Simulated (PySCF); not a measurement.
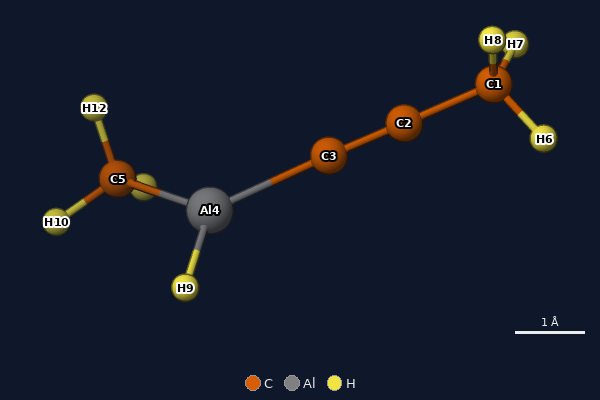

Fig. 1: The structure (ball-and-stick view, seen at a tilt; atoms are numbered from 1 in the order of the input). Sticks mark near contacts. Bond lengths as drawn: Al–C 1.94 to 1.99 Å, Al–H 1.55 Å, C–C 1.22 to 1.45 Å and C–H 1.09 to 1.10 Å.

# Run report: C4H7Al, NMR shielding calculation

- system: C4H7Al, SMILES CC#[C][AlH][CH3]
- method: GIAO B97-D/pcSseg-1 NMR shielding, non-relativistic, gas phase (PySCF 2.14.0)

The geometry comes from this level: GFN2-xTB. It belongs to a series of runs on one base structure; here: B97-D/pcSseg-1; conv 1e-11. Figures and captions count atoms from 1; the log counts them from 0 in places.

**Input file**
```
{"job": {"kind": "nmr", "xc": "B97-D", "basis": "pcSseg-1", "pop": false, "scf": {"conv": 1e-11}}, "charge": 0, "multiplicity": 1}
C      3.076340     0.519609     0.236438
C      1.697056     0.102380     0.092928
C      0.536482    -0.243126    -0.023278
Al    -1.290992    -0.850379    -0.246270
C     -2.954372     0.054776     0.366339
H      3.608083     0.384223    -0.705836
H      3.121661     1.571900     0.519098
H      3.569655    -0.073553     1.007164
H     -1.446670    -2.199663    -0.991998
H     -3.852881    -0.512140     0.089345
H     -3.072348     1.058666    -0.059928
H     -2.990816     0.186620     1.454691
```

The first line tells a small driver script what to run in PySCF; the rest is the geometry in Å.

Launched with:
```bash
OMP_NUM_THREADS=1 python <driver script> task.json out
```

**Output**
```
final grid: 94328 points
cycle   1  E = -398.7312281495  dE =  1.786e-01  |g| = 6.803e-01  |ddm| = 3.430e+00
cycle   2  E = -398.5643382210  dE =  1.669e-01  |g| = 9.925e-01  |ddm| = 1.951e+00
cycle   3  E = -398.8539265505  dE = -2.896e-01  |g| = 1.866e-01  |ddm| = 1.277e+00
cycle   4  E = -398.8608116830  dE = -6.885e-03  |g| = 1.038e-01  |ddm| = 2.116e-01
cycle   5  E = -398.8637074501  dE = -2.896e-03  |g| = 2.223e-02  |ddm| = 1.062e-01
cycle   6  E = -398.8638367471  dE = -1.293e-04  |g| = 5.322e-03  |ddm| = 2.398e-02
cycle   7  E = -398.8638447531  dE = -8.006e-06  |g| = 8.279e-04  |ddm| = 6.475e-03
cycle   8  E = -398.8638449173  dE = -1.642e-07  |g| = 3.335e-04  |ddm| = 1.440e-03
cycle   9  E = -398.8638449434  dE = -2.606e-08  |g| = 1.521e-04  |ddm| = 5.721e-04
cycle  10  E = -398.8638449502  dE = -6.836e-09  |g| = 1.179e-05  |ddm| = 2.112e-04
cycle  11  E = -398.8638449503  dE = -3.706e-11  |g| = 3.254e-06  |ddm| = 1.979e-05
cycle  12  E = -398.8638449503  dE = -3.411e-12  |g| = 4.596e-07  |ddm| = 5.164e-06
converged SCF energy = -398.8638449503

GIAO shielding tensors (ppm)
atom      isotropic    diamagn.    paramagn.     s11        s22        s33       span
  0 C      174.229     251.983     -77.754    165.558    165.691    191.438     25.880
  1 C       68.817     271.071    -202.254    -25.405    -20.828    252.683    278.088
  2 C       90.159     252.069    -161.910      1.546      9.618    259.312    257.766
  3 Al     329.623     799.709    -470.086    230.286    363.748    394.835    164.549
  4 C      187.526     250.764     -63.238    179.023    191.600    191.955     12.932
  5 H       29.619      27.609       2.010     24.980     28.082     35.794     10.814
  6 H       29.641      29.242       0.399     24.883     28.268     35.772     10.889
  7 H       29.628      27.527       2.101     25.077     28.072     35.735     10.658
  8 H       26.855      30.596      -3.741     23.791     25.376     31.399      7.608
  9 H       31.543      28.691       2.852     28.004     28.605     38.021     10.016
 10 H       31.945      30.943       1.002     28.030     29.434     38.370     10.340
 11 H       31.952      30.651       1.301     28.044     29.418     38.394     10.350
```

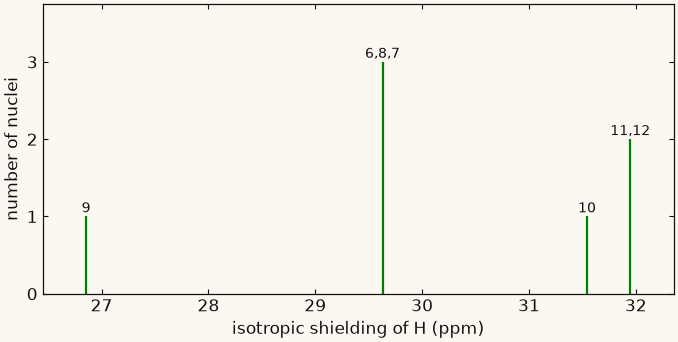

Fig. 2: Isotropic shieldings of the hydrogen nuclei in this fixed geometry, labelled by atom number; shielding grows to the right, so chemical shift grows to the left. The least shielded is H9 (26.9 ppm), the most shielded H12 (32.0 ppm).

**Summary**

| quantity | value |
| --- | --- |
| outcome | converged |
| total energy | −398.863845 hartree |
| HOMO | −6.11 eV |
| LUMO | −1.94 eV |
| dipole moment | 1.57 D |
| isotropic shielding, C | 68.8 to 187.5 ppm |
| isotropic shielding, Al | 329.6 ppm |
| isotropic shielding, H | 26.9 to 32.0 ppm |
| hardware | 1 CPU thread, shared host |
| wall time | 11 s |
| peak memory | 0.62 GiB |

**Remarks**

Settings chosen away from the usual ones: B97-D/pcSseg-1; conv 1e-11.

Hardware used: one thread of Arm Neoverse V1. The machine was shared with other jobs.
